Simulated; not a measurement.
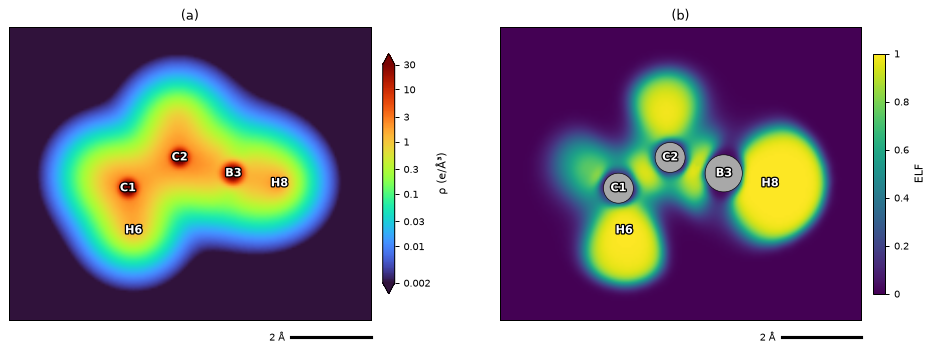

Figure 1: C2H5BGa (charge +1). (a) electron density; (b) ELF on the plane of atoms C1, C2 and B3. Grey discs cover the atomic cores in the ELF map.

Geometry: PBE0-D3(BJ)/def2-SVP.

All numbers below come from an electronic-structure code, isolated molecule in a Gaussian basis; Kohn-Sham density functional theory, functional PBE0.

```csv
atom,x (Å),y (Å),z (Å)
C,-0.1094,0.1629,-0.2017
C,-0.8498,-0.5256,-1.3266
B,-0.9136,-1.8655,-1.7482
Ga,-2.9731,-0.2519,-0.1414
H,0.7261,0.7518,-0.6101
H,0.2947,-0.5468,0.5318
H,-0.7364,0.8973,0.3491
H,-1.0498,-2.9757,-2.1481
H,-1.1353,0.1162,-2.1889
```

### What does the map show?

The plane passes through C, B and H nuclei. C–B (1.41 Å): the density is about 1.9 e/Å³ at the midpoint; the ELF peaks at about 0.95 between the atoms; a covalent bond. C–C (1.51 Å): the density is about 1.6 e/Å³ at the midpoint; the ELF peaks at about 0.95 between the atoms, as expected for localised, covalent bonding. C–H (1.10 Å): the density is about 2 e/Å³ at the midpoint; the ELF climbs to about 1 towards the hydrogen, as it does in any bond to H: an ordinary covalent bond to hydrogen. B–H (1.19 Å): ρ is about 1.4 e/Å³ halfway; the ELF climbs to about 1 towards the hydrogen (a covalent bond by its length).

The run behind this (9 atoms in its input) took 9.3 s of wall time on 2 threads of Arm Neoverse V1. Command: `dft run input.yaml --threads 2 --pin off --max-ram 4350MiB --events-out events.jsonl --progress --plain --runs-dir runs`. The host was shared with other jobs. The program was a development build.
